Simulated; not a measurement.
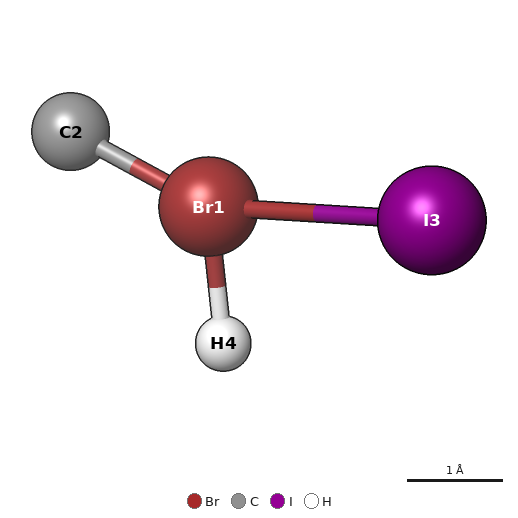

State: charge +1, singlet. Computed geometry: PBE-D4/def2-SVP optimisation. No frequency run is at hand to confirm it as a minimum.

> Which bond is the longest?

Br1–I3, 2.875 Å.

A run of the calculation behind this (4 atoms in its input) took 9.5 s of wall time on 2 threads of Intel Xeon Platinum 8559C. The host was shared, so the time is rough. The program was a development build.
